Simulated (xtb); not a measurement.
**Run report: TaHSOF2, frequency calculation**

- system: TaHSOF2, SMILES [OH][Ta]([F])([F])=[S]
- method: GFN2-xTB (xtb 6.7.1)

The geometry was optimised with GFN2-xTB.

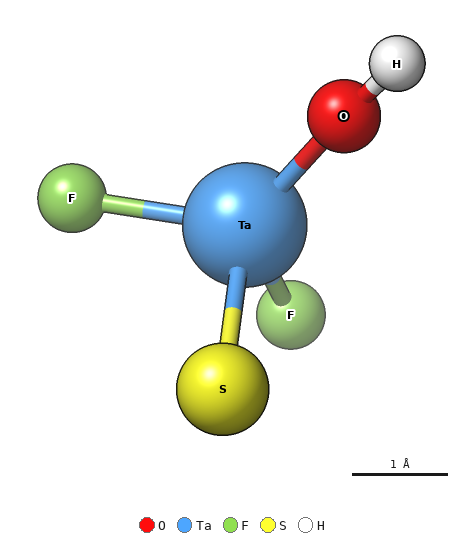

Fig. 1: The structure as given in the input (ball-and-stick view, seen at a tilt). Sticks mark near contacts. Bond lengths as drawn: F–Ta 1.89 Å, H–O 0.96 Å, O–Ta 1.79 Å and S–Ta 2.25 Å.

**The input (mol.coord)**
```
$coord
     -2.001749089294      1.299602450428      1.536007188618  o
      0.299578282537     -0.587043420615     -0.072830044843  ta
      3.294964265420     -1.902103830742      1.370523871885  f
     -0.407859589478     -3.346327021487     -2.233977532749  f
      2.002221520825      2.099051087451     -2.897970601159  s
     -3.187136492749      2.436782940444      2.298266015509  h
$end
```

**File detailed.inp**
```
$hess
   sccacc=3
$end
```

Run on 1 thread of AMD EPYC (Zen 3), 189 GiB of memory available, shared host.

Launched with:
```bash
xtb mol.coord -I detailed.inp --chrg 0 --hess -P 1 | tee run.log
```

**The program's output**
```
* xtb version 6.7.1
   ID    Z sym.   atoms
    1    8 o      1
    2   73 ta     2
    3    9 f      3, 4
    4   16 s      5
    5    1 h      6

           -------------------------------------------------
          |                Calculation Setup                |
           -------------------------------------------------

          program call               : xtb mol.coord -I detailed.inp --chrg 0 --hess -P 1
          coordinate file            : mol.coord
          omp threads                :                     1

           -------------------------------------------------
          |                 G F N 2 - x T B                 |
           -------------------------------------------------

      * Hamiltonian:
        H0-scaling (s, p, d)           1.850000    2.230000    2.230000
        zeta-weighting                 0.500000
      * Dispersion:
        s8                             2.700000
        a1                             0.520000
        a2                             5.000000
        s9                             5.000000
      * Repulsion:
        kExp                           1.500000    1.000000
        rExp                           1.000000
      * Coulomb:
        alpha                          2.000000
        third order                    shell-resolved
        anisotropic                    true
        a3                             3.000000
        a5                             4.000000
        cn-shift                       1.200000
        cn-exp                         4.000000
        max-rad                        5.000000

          ...................................................
          :                      SETUP                      :
          :.................................................:
          :  # basis functions                  33          :
          :  # atomic orbitals                  31          :
          :  # shells                           13          :
          :  # electrons                        32          :
          :  max. iterations                   250          :
          :  Hamiltonian                  GFN2-xTB          :
          :  restarted?                      false          :
          :  GBSA solvation                  false          :
          :  PC potential                    false          :
          :  electronic temp.          300.0000000     K    :
          :  accuracy                    1.0000000          :
          :  -> integral cutoff          0.2500000E+02      :
          :  -> integral neglect         0.1000000E-07      :
          :  -> SCF convergence          0.1000000E-05 Eh   :
          :  -> wf. convergence          0.1000000E-03 e    :
          :  Broyden damping             0.4000000          :
          :  net charge                          0          :
          :  unpaired electrons                  0          :
          ...................................................

 iter      E             dE          RMSdq      gap      omega  full diag
   1    -19.1749209 -0.191749E+02  0.168E+01    1.73       0.0  T
   2    -19.2353860 -0.604651E-01  0.129E+01    4.02       1.0  T
   3    -19.4568227 -0.221437E+00  0.618E+00    2.29       1.0  T
   4    -19.4449071  0.119156E-01  0.695E+00    1.99       1.0  T
   5    -19.4412522  0.365485E-02  0.479E+00    2.63       1.0  T
   6    -19.4587022 -0.174500E-01  0.641E-01    2.25       1.0  T
   7    -19.4581045  0.597724E-03  0.963E-01    2.17       1.0  T
   8    -19.4588379 -0.733328E-03  0.285E-01    2.25       1.0  T
   9    -19.4588602 -0.223835E-04  0.737E-02    2.25       1.0  T
  10    -19.4588622 -0.201277E-05  0.180E-02    2.25       2.3  T
  11    -19.4588624 -0.142758E-06  0.360E-03    2.25      11.3  T
  12    -19.4588624  0.154517E-08  0.436E-03    2.25       9.4  T
  13    -19.4588624 -0.103778E-07  0.829E-04    2.25      49.3  T
  14    -19.4588624 -0.460489E-09  0.105E-04    2.25     389.7  T

   *** convergence criteria satisfied after 14 iterations ***

         #    Occupation            Energy/Eh            Energy/eV
      -------------------------------------------------------------
         1        2.0000           -0.8511668             -23.1614
       ...           ...                  ...                  ...
        10        2.0000           -0.5180470             -14.0968
        11        2.0000           -0.5131738             -13.9642
        12        2.0000           -0.5127833             -13.9535
        13        2.0000           -0.5091844             -13.8556
        14        2.0000           -0.4460721             -12.1382
        15        2.0000           -0.4002165             -10.8904
        16        2.0000           -0.3936768             -10.7125 (HOMO)
        17                         -0.3108875              -8.4597 (LUMO)
        18                         -0.3071684              -8.3585
        19                         -0.2685677              -7.3081
        20                         -0.2510518              -6.8315
        21                         -0.2081938              -5.6652
       ...                                ...                  ...
        31                          0.8741411              23.7866
      -------------------------------------------------------------
                  HL-Gap            0.0827894 Eh            2.2528 eV
             Fermi-level           -0.3522821 Eh           -9.5861 eV

 SCC (total)                   0 d,  0 h,  0 min,  0.015 sec
 SCC setup                      ...        0 min,  0.000 sec (  1.064%)
 Dispersion                     ...        0 min,  0.000 sec (  0.323%)
 classical contributions        ...        0 min,  0.000 sec (  0.175%)
 integral evaluation            ...        0 min,  0.003 sec ( 18.056%)
 iterations                     ...        0 min,  0.008 sec ( 52.893%)
 molecular gradient             ...        0 min,  0.004 sec ( 26.124%)
 printout                       ...        0 min,  0.000 sec (  1.144%)

         :::::::::::::::::::::::::::::::::::::::::::::::::::::
         ::                     SUMMARY                     ::
         :::::::::::::::::::::::::::::::::::::::::::::::::::::
         :: total energy             -19.412673452610 Eh    ::
         :: gradient norm              0.000020771210 Eh/a0 ::
         :: HOMO-LUMO gap              2.252813605343 eV    ::
         ::.................................................::
         :: SCC energy               -19.458859853883 Eh    ::
         :: -> isotropic ES            0.083921476623 Eh    ::
         :: -> anisotropic ES         -0.005487801235 Eh    ::
         :: -> anisotropic XC          0.000968101028 Eh    ::
         :: -> dispersion             -0.003683844674 Eh    ::
         :: repulsion energy           0.046186401273 Eh    ::
         :: add. restraining           0.000000000000 Eh    ::
         :: total charge              -0.000000000000 e     ::
         :::::::::::::::::::::::::::::::::::::::::::::::::::::

           -------------------------------------------------
          |                Numerical Hessian                |
           -------------------------------------------------
step length          :   0.00500
SCC accuracy         :   3.00000
Hessian scale factor :   1.00000
frozen atoms in %    :   0.00000    0
RMS gradient         :   0.00002
estimated CPU  time      0.01 min

writing file <hessian>.

 projected vibrational frequencies (cm⁻¹)
eigval :       -0.00    -0.00     0.00     0.00     0.00     0.00
eigval :       55.04   121.52   143.87   151.39   175.20   354.03
eigval :      358.83   411.77   441.59   516.38   586.52  3634.63
           -------------------------------------------------
          |                Property Printout                |
           -------------------------------------------------

    * Orbital Energies and Occupations

         #    Occupation            Energy/Eh            Energy/eV
      -------------------------------------------------------------
         1        2.0000           -0.8511667             -23.1614
       ...           ...                  ...                  ...
         4        2.0000           -0.7323659             -19.9287
         5        2.0000           -0.6323349             -17.2067
         6        2.0000           -0.5383678             -14.6497
         7        2.0000           -0.5322664             -14.4837
         8        2.0000           -0.5282123             -14.3734
         9        2.0000           -0.5186301             -14.1126
        10        2.0000           -0.5180470             -14.0968
        11        2.0000           -0.5131737             -13.9642
        12        2.0000           -0.5127833             -13.9535
        13        2.0000           -0.5091844             -13.8556
        14        2.0000           -0.4460721             -12.1382
        15        2.0000           -0.4002165             -10.8904
        16        2.0000           -0.3936767             -10.7125 (HOMO)
        17                         -0.3108875              -8.4597 (LUMO)
        18                         -0.3071685              -8.3585
        19                         -0.2685677              -7.3081
        20                         -0.2510518              -6.8315
        21                         -0.2081939              -5.6652
        22                         -0.0563326              -1.5329
        23                          0.0151580               0.4125
        24                          0.0169382               0.4609
        25                          0.0206243               0.5612
        26                          0.0444595               1.2098
        27                          0.0523979               1.4258
       ...                                ...                  ...
        31                          0.8741409              23.7866
      -------------------------------------------------------------
                  HL-Gap            0.0827892 Eh            2.2528 eV
             Fermi-level           -0.3522821 Eh           -9.5861 eV

     #   Z          covCN         q      C6AA      α(0)
     1   8 o        1.528    -0.569    24.532     6.681
     2  73 ta       2.871     1.220   260.406    35.211
     3   9 f        0.659    -0.378    13.277     4.301
     4   9 f        0.659    -0.378    13.277     4.301
     5  16 s        0.829    -0.248   149.608    20.689
     6   1 h        0.808     0.353     0.580     1.196

 Mol. C6AA /au·bohr⁶  :       1654.067360
 Mol. C8AA /au·bohr⁸  :     123723.964160
 Mol. α(0) /au        :         72.378235

Wiberg/Mayer (AO) data.
largest (>0.10) Wiberg bond orders for each atom

 ---------------------------------------------------------------------------
     #   Z sym  total        # sym  WBO       # sym  WBO       # sym  WBO
 ---------------------------------------------------------------------------
     1   8 o    2.172 --     2 ta   1.181     6 h    0.828     5 s    0.101
     2  73 ta   5.304 --     5 s    2.181     1 o    1.181     3 f    0.951
                             4 f    0.951
     3   9 f    1.104 --     2 ta   0.951
     4   9 f    1.104 --     2 ta   0.951
     5  16 s    2.464 --     2 ta   2.181     1 o    0.101
     6   1 h    0.875 --     1 o    0.828
 ---------------------------------------------------------------------------

Topologies differ in total number of bonds
Writing topology from bond orders to xtbtopo.mol

molecular dipole:
                 x           y           z       tot (Debye)
 q only:       -1.211       0.871       0.895
   full:       -1.847       0.040       1.881       6.701
molecular quadrupole (traceless):
                xx          xy          yy          xz          yz          zz
 q only:        0.900      -0.998      -1.193      -2.221       0.842       0.293
  q+dip:        1.355      -2.751      -0.579      -1.009       2.778      -0.776
   full:        1.990      -3.457      -1.028      -0.416       4.058      -0.962

           -------------------------------------------------
          |               Frequency Printout                |
Molecule has the following symmetry elements: (sigma)
It seems to be the Cs point group
           -------------------------------------------------
 projected vibrational frequencies (cm⁻¹)
eigval :       -0.00    -0.00     0.00     0.00     0.00     0.00
eigval :       55.04   121.52   143.87   151.39   175.20   354.03
eigval :      358.83   411.77   441.59   516.38   586.52  3634.63
 reduced masses (amu)
   1: 85.81   2:110.79   3: 76.87   4: 84.96   5: 44.92   6: 63.84   7: 39.90   8: 28.95
   9: 37.47  10: 34.55  11: 46.36  12: 30.02  13: 26.53  14:  6.18  15: 52.14  16:  3.64
  17: 29.23  18:  1.89
 IR intensities (km·mol⁻¹)
   1:  3.64   2:  0.47   3:  1.11   4:  1.97   5:  6.10   6:  3.14   7: 10.47   8: 21.68
   9: 10.86  10:  5.86  11:  4.76  12: 71.59  13: 66.33  14:137.14  15:  6.38  16:120.39
  17: 45.33  18: 57.88
 Raman intensities (Ä⁴*amu⁻¹)
   1:  0.00   2:  0.00   3:  0.00   4:  0.00   5:  0.00   6:  0.00   7:  0.00   8:  0.00
   9:  0.00  10:  0.00  11:  0.00  12:  0.00  13:  0.00  14:  0.00  15:  0.00  16:  0.00
  17:  0.00  18:  0.00
 output can be read by thermo (or use thermo option).
 writing <g98.out> molden fake output.
 recommended (thermochemical) frequency scaling factor: 1.0
           -------------------------------------------------
          |             Thermodynamic Functions             |
           -------------------------------------------------

cs  symmetry found (for desy threshold:  0.10E+00) used in thermo

          ...................................................
          :                      SETUP                      :
          :.................................................:
          :  # frequencies                          12      :
          :  # imaginary freq.                       0      :
          :  linear?                             false      :
          :  only rotor calc.                    false      :
          :  symmetry                               cs      :
          :  rotational number                       1      :
          :  scaling factor                  1.0000000      :
          :  rotor cutoff                   50.0000000 cm⁻¹ :
          :  imag. cutoff                  -20.0000000 cm⁻¹ :
          :.................................................:

    mode    ω/cm⁻¹     T·S(HO)/kcal·mol⁻¹    T·S(FR)/kcal·mol⁻¹   T·S(vib)
   ------------------------------------------------------------------------
       1     55.04    -1.37974 ( 59.48%)    -1.02772 ( 40.52%)    -1.23711
       2    121.52    -0.91714 ( 97.21%)    -0.79330 (  2.79%)    -0.91369
       3    143.87    -0.82042 ( 98.56%)    -0.74330 (  1.44%)    -0.81931
       4    151.39    -0.79150 ( 98.82%)    -0.72823 (  1.18%)    -0.79076
       5    175.20    -0.70930 ( 99.34%)    -0.68498 (  0.66%)    -0.70914
   ------------------------------------------------------------------------

   temp. (K)  partition function   enthalpy   heat capacity  entropy
                                   cal/mol     cal/K/mol   cal/K/mol   J/K/mol
 298.15  VIB   148.                 3182.571     17.359     20.103
         ROT  0.263E+06              888.752      2.981     27.783
         INT  0.388E+08             4071.324     20.340     47.886
         TR   0.425E+28             1481.254      4.968     42.637
         TOT                        5552.5775    25.3079    90.5232   378.7489

       T/K    H(0)-H(T)+PV         H(T)/Eh          T*S/Eh         G(T)/Eh
   ------------------------------------------------------------------------
    298.15    0.884860E-02    0.246836E-01    0.430105E-01   -0.183269E-01
   ------------------------------------------------------------------------

         :::::::::::::::::::::::::::::::::::::::::::::::::::::
         ::                  THERMODYNAMIC                  ::
         :::::::::::::::::::::::::::::::::::::::::::::::::::::
         :: total free energy         -19.431000317055 Eh   ::
         ::.................................................::
         :: total energy              -19.412673452610 Eh   ::
         :: zero point energy           0.015835010002 Eh   ::
         :: G(RRHO) w/o ZPVE           -0.034161874447 Eh   ::
         :: G(RRHO) contrib.           -0.018326864445 Eh   ::
         :::::::::::::::::::::::::::::::::::::::::::::::::::::

           -------------------------------------------------
          | TOTAL ENERGY              -19.412673452610 Eh   |
          | TOTAL ENTHALPY            -19.387989847175 Eh   |
          | TOTAL FREE ENERGY         -19.431000317055 Eh   |
          | GRADIENT NORM               0.000020827291 Eh/α |
          | HOMO-LUMO GAP               2.252808417617 eV   |
           -------------------------------------------------

------------------------------------------------------------------------
------------------------------------------------------------------------
 total:
 *  cpu-time:     0 d,  0 h,  0 min,  0.362 sec
 * ratio c/w:     0.999 speedup
 SCF:
 *  cpu-time:     0 d,  0 h,  0 min,  0.015 sec
 * ratio c/w:     0.994 speedup
 analytical hessian:
 *  cpu-time:     0 d,  0 h,  0 min,  0.321 sec
 * ratio c/w:     0.999 speedup
```

**Standard error**
```
normal termination of xtb
```

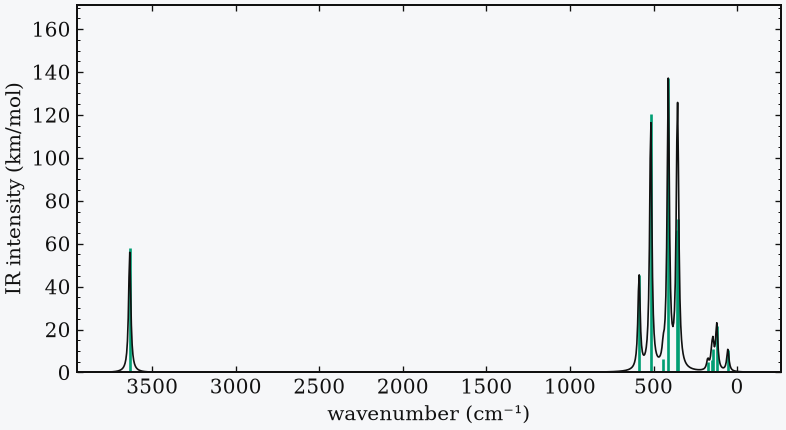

Fig. 2: Harmonic infrared spectrum, unscaled: sticks (degenerate modes added up, dark ones marked on the axis) with a Lorentzian envelope of 16 cm⁻¹ full width, scaled to the tallest stick. 12 modes from 55 to 3635 cm⁻¹, none imaginary. The strongest line is at 412 cm⁻¹ (137 km/mol). All modes, in cm⁻¹ (km/mol): 55 (10.5), 122 (22), 144 (10.9), 151 (5.9), 175 (4.8), 354 (72), 359 (66), 412 (137), 442 (6.4), 516 (120), 587 (45), 3635 (58).

**Results in brief**

- outcome: converged
- electrons treated: 32
- total energy: −19.412673 hartree
- dispersion energy: −0.003684 hartree
- basis functions: 33
- HOMO: −10.71 eV
- LUMO: −8.46 eV
- zero-point energy: 0.015835 hartree
- dipole moment: 6.70 D
- wavenumbers, lowest and highest: 55 and 3635 cm⁻¹
- peak memory: 0.07 GiB

Settings chosen away from the usual ones: method = gfn2-xtb; task = frequencies; x = {"hess_scc_accuracy": 3}; geo = {"prev": "A"}. These settings are looser than, or depart from, a standard set-up, so the numbers are not reference values for this system.
